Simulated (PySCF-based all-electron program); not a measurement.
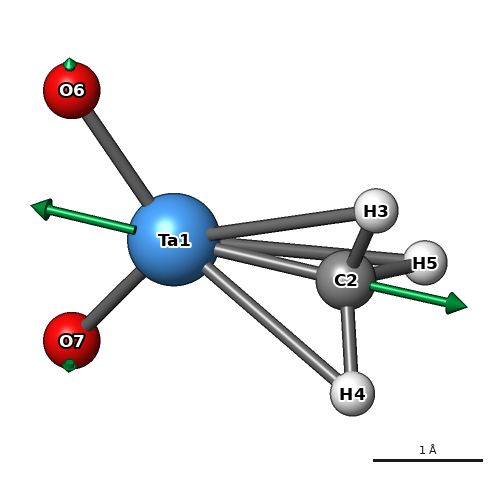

Arrows show the forces on the atoms, 0.06 Å of arrow for 1 eV/Å; forces under a tenth of the largest aren't drawn. Charge 0, singlet. Level of theory: PBE, all-electron, scalar-relativistic (Koelling-Harmon), large uncontracted Gaussian sets (PySCF-based all-electron program).

Along which bond is the force strongest?

Answer. Ta1–C2, now 1.720 Å: the forces push its atoms apart, so a first step downhill lengthens it.

List the force components in the frame of the picture (x right, y up, z towards the viewer), in eV/Å.

| atom | Fx | Fy | Fz |
| --- | --- | --- | --- |
| Ta1 | −16.17 | 3.86 | −5.58 |
| C2 | 14.94 | −3.32 | 5.65 |
| H3 | 0.53 | −0.06 | 0.10 |
| H4 | 0.52 | −0.24 | −0.05 |
| H5 | 0.49 | −0.23 | 0.03 |
| O6 | −0.14 | 1.76 | 1.15 |
| O7 | −0.17 | −1.76 | −1.30 |
